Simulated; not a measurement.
## Single-point calculation, with input and output: AlN

- system: AlN (Pnma, 8 atoms in the cell)
- method: DFT, PBE, plane waves, PAW, no spin polarisation

The structure was made by a generator, so it may or may not be a known phase. Figures and captions count atoms from 1; the log counts them from 0 in places.

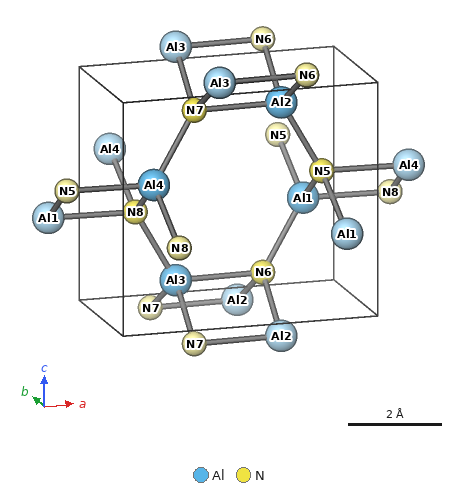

The input geometry (ball-and-stick view of the cell of the calculation, seen slightly off an axis; neighbours outside the cell are drawn fainter; atoms are numbered from 1 in the order of the input).

### Summary

```tsv
quantity	value
outcome	converged
space group (tolerance 0.01 Å)	Pnma (62)
electrons treated	32
free energy	−3696.0971 eV
Fermi energy	7.055 eV
gap on the k-point mesh	3.46 eV
pressure	0.00 GPa
largest force (length of the vector)	0.002 eV/Å
hardware	1 thread of Arm Neoverse V1, 24 GiB of memory available, shared host
wall time	7.8 s
peak memory	0.44 GiB
```

### Notes

Settings chosen away from the usual ones: basis.ecutrho_ratio set to 9; scf.n_extra_bands set to 2.

### Input
```yaml
crystal:
  lattice:
    - [5.7786311536, 0.0, 0.0]
    - [0.0, 3.2035904407, 0.0]
    - [0.0, 0.0, 5.2280619173]
  atoms:
    - { symbol: Al, position: [0.8360952339, 0.75, 0.4052035727] }
    - { symbol: Al, position: [0.6639047661, 0.25, 0.9052035727] }
    - { symbol: Al, position: [0.3360952339, 0.75, 0.0947964273] }
    - { symbol: Al, position: [0.1639047661, 0.25, 0.5947964273] }
    - { symbol: "N", position: [0.8226223262, 0.25, 0.5990826034] }
    - { symbol: "N", position: [0.6773776738, 0.75, 0.0990826034] }
    - { symbol: "N", position: [0.3226223262, 0.25, 0.9009173966] }
    - { symbol: "N", position: [0.1773776738, 0.75, 0.4009173966] }
basis:
  ecutwfc: 420
  ecutrho_ratio: 9
kpoints:
  mp_grid: { grid: [4, 8, 6] }
hamiltonian:
  xc: pbe
scf:
  occupations: { method: gaussian, width: 0.02 }
  n_extra_bands: 2
output:
  forces: true
  eigenvalues: true
  stress: true
```

Launch command:
```bash
dft run input.yaml --threads 1 --pin off --max-ram 2560MiB --backend cpu --events-out ev --progress --plain --runs-dir out
```

### The program's output
```
scf.n_extra_bands = 2 over 16 filled bands (N_el = 32.0): the run solves 18 bands
Engine: dft, aarch64-unknown-linux-gnu
Pseudopotentials: kind: paw
Pseudopotential: Al, paw, valence charge 3, recommended cutoff 420 eV (normal), Al.paw
Pseudopotential: N, paw, valence charge 5, recommended cutoff 420 eV (normal), N.paw
Functional definition: PBE
  parameter kappa = 0.804
  parameter beta = 0.06672455060314922
  exchange = pbe_x(kappa = kappa, mu = beta*pi^2/3)
  correlation = pbe_c(beta = beta)
Crystal: 8 atoms, lattice volume = 96.784 Å³
Basis set: ecut = 420 eV, 1897 PW (Γ), exchange–correlation on 120×72×108 points (8 copies of the dense FFT grid, shifted against one another)
Bands: 18, of which v1, the nominal top of the filled ones, is band 16 counted from 1 (15 counted from 0)
Symmetry: 8 space group operations
Space group: Pnma (ITA 62), of the structure as read, at distance tolerance 4.6e-5 Å
k-points: 60 of 192
Non-local potential: Al, projectors of the file, l = 0: 2, l = 1: 2, l = 2: 1
Non-local potential: N, projectors of the file, l = 0: 2, l = 1: 2, l = 2: 1
PAW form: soft (Blöchl's): semilocal exchange-correlation on the pseudo side does not see the compensation charge
PAW one-centre angular grid: Al, 110 points (default); XC on 64 Gauss nodes
PAW one-centre angular grid: N, 110 points (default); XC on 64 Gauss nodes
Initial density: superposition of atomic densities (neutral atoms: chi_scale 0, normalization atom), corrected by the library's trained network
Initial wavefunctions: pseudopotential atomic-orbital guess
Functional: x = pbe(κ = 0.804, μ = 0.2195149727645171), c = pbe(β = 0.06672455060314922)
SCF iter   1: F=—  HF=-3696.096595 eV  |F-HF|=—  |Δ(HF+E_count)|=         —  Δρ=1.56e-3  dr2=1.43e-3  ethr=1.77e-3  ⟨swp⟩=7.1  Hψ=6535  notcnv=0
preconditioner: auto → none  [insulator: Δε(μ)=3.461 eV  Ē_g=10.600 eV  σ=0.020 eV  W_gap=1.00  n_scr=16 (ndim 8)  ℏωp=21.4 eV  f_vac=0.000  D(μ)=0.00/eV (n_scr^D=0)  ε∞_Penn≈5.1]
SCF iter   2: F=—  HF=-3696.096840 eV  |F-HF|=—  |Δ(HF+E_count)|=   2.45e-4  Δρ=7.69e-4  dr2=3.23e-4  ethr=4.48e-6  ⟨swp⟩=2.2  Hψ=2490  notcnv=0
SCF iter   3: F=—  HF=-3696.097130 eV  |F-HF|=—  |Δ(HF+E_count)|=   2.90e-4  Δρ=4.55e-4  dr2=1.83e-4  ethr=1.01e-6  ⟨swp⟩=2.0  Hψ=2040  notcnv=0
SCF iter   4: F=—  HF=-3696.097081 eV  |F-HF|=—  |Δ(HF+E_count)|=   4.87e-5  Δρ=8.08e-5  dr2=3.80e-6  ethr=5.71e-7  ⟨swp⟩=2.0  Hψ=1843  notcnv=0
SCF iter   5: F=—  HF=-3696.097089 eV  |F-HF|=—  |Δ(HF+E_count)|=   8.14e-6  Δρ=2.55e-5  dr2=4.95e-7  ethr=1.19e-8  ⟨swp⟩=2.0  Hψ=2040  notcnv=0
SCF iter   6: F=-3696.097089 eV  HF=-3696.097089 eV  |F-HF|=4.15e-10  |Δ(HF+E_count)|=   1.19e-9  Δρ=5.08e-6  dr2=1.82e-8  ethr=3.13e-10  ⟨swp⟩=5.3  Hψ=5001  notcnv=0
SCF 1 converged in 6 iterations: F = -3696.097089 eV  dr2 = 1.82e-8
  greatest PAW one-centre occupation: 0.788 electrons in one spin orbital (limit 2), on the N atom at site 7 (counted from 0), in its partial waves of l = 0
```

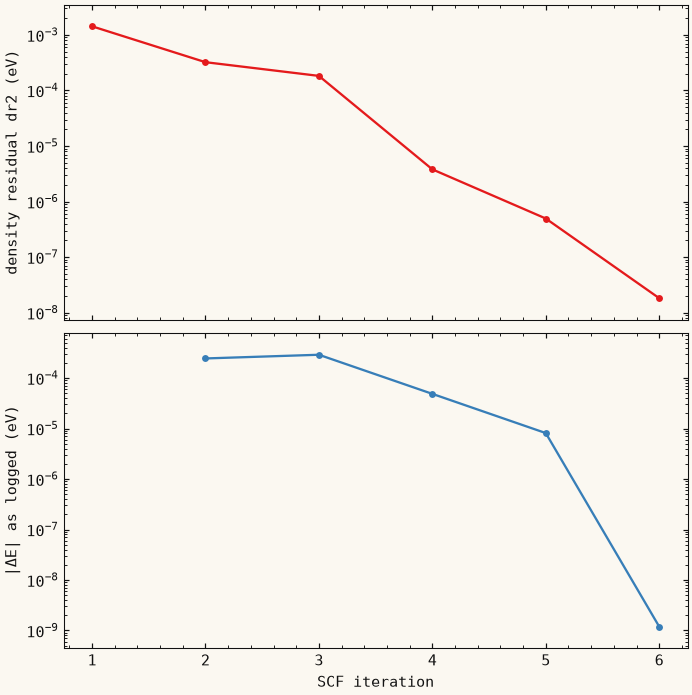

Convergence of the self-consistent field: density residual dr2 and size of the energy change against the SCF iteration. The residual falls at every step.

```
SCF converged after 6 iterations
Free energy (F): -3696.097089 eV
Harris-Foulkes:  -3696.097089 eV  (|F-HF|=4.15e-10)
Internal energy: -3696.097089 eV  (E = F + TS)
E sigma→0 (E₀):  -3696.097089 eV
Fermi energy:    7.055306 eV
--- Per-component energies (eV) ---
  E_band       = 9.747086
  E_kinetic    = 633.475661
  E_local      = -1098.336534  (includes V_loc(G=0)·N_el)
  E_nonlocal   = 221.173878
  E_hartree    = 387.670986
  E_xc         = -405.531273
  E_vxc        = -429.338798  (∫ρ·V_xc dr)
  E_paw        = -2380.174202  (= ΣΔE_a)
  E_vpaw       = -92.572772  (= ΣTr[D̂ρ^β])
  E_aug_tail   = 0.000002  (compensation charges beyond the density's cutoff)
  E_ewald      = -1054.375607
  E_smearing   = -0.000000  (= −TS)
  E_closure    = 0.000000  (closes the sum)
  Σ components = -3696.097089   (vs F -3696.097089, Δ=0.00e0)
--- Forces (eV/Å), atoms counted from 1 ---
  atom   1  Al    -0.00111780     0.00000000     0.00121117
  atom   2  Al     0.00111780     0.00000000     0.00121117
  atom   3  Al    -0.00111780     0.00000000    -0.00121117
  atom   4  Al     0.00111780     0.00000000    -0.00121117
  atom   5  N      0.00060790    -0.00000000    -0.00130636
  atom   6  N     -0.00060790    -0.00000000    -0.00130636
  atom   7  N      0.00060790    -0.00000000     0.00130636
  atom   8  N     -0.00060790    -0.00000000     0.00130636
  max |Σ_I F_I| component: 3.47e-18 eV/Å
--- Stress (GPa, compression-positive) ---
        0.012232       0.000000       0.000000
        0.000000       0.026347       0.000000
        0.000000       0.000000      -0.039389
  P = ⅓ Tr σ = -0.0003 GPa (-0.003 kbar)
--- Band table (eV; the first three rows and the last of 60) ---
  k-point 0: bands = ["-9.4072", "-7.9938", "-7.5461", "-6.8157", "0.2109", "0.7575", "1.9331", "1.9692", "3.0621", "3.1124", "4.0183", "4.5961", "4.6383", "5.1583", "5.1771", "5.3256", "8.7850", "11.1281"]
  k-point 1: bands = ["-9.3326", "-8.1219", "-7.4936", "-6.8499", "0.0593", "1.1552", "1.4987", "2.1956", "3.1650", "3.4820", "3.9468", "4.2991", "4.6341", "5.1142", "5.1214", "5.1390", "9.1830", "11.0975"]
  k-point 2: bands = ["-9.1191", "-8.4334", "-7.3492", "-6.9667", "0.0505", "0.8458", "1.8667", "2.8189", "3.3134", "3.5274", "3.7619", "4.0995", "4.5534", "4.7392", "4.9588", "5.0322", "10.0868", "11.0930"]
  k-point 59: bands = ["-7.3928", "-7.3928", "-7.3928", "-7.3928", "0.2034", "0.2034", "0.2034", "0.2034", "3.7293", "3.7293", "3.7293", "3.7293", "4.2257", "4.2257", "4.2257", "4.2257", "11.4161", "11.4161"]
```

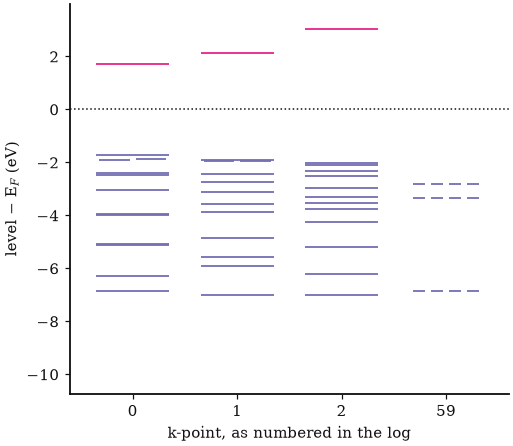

Kohn–Sham levels near the Fermi level (dotted) at the few k-points that the log prints; levels within 0.02 eV of each other stand side by side. Among these points the highest filled and lowest empty levels are 3.46 eV apart, which is the gap on the mesh.
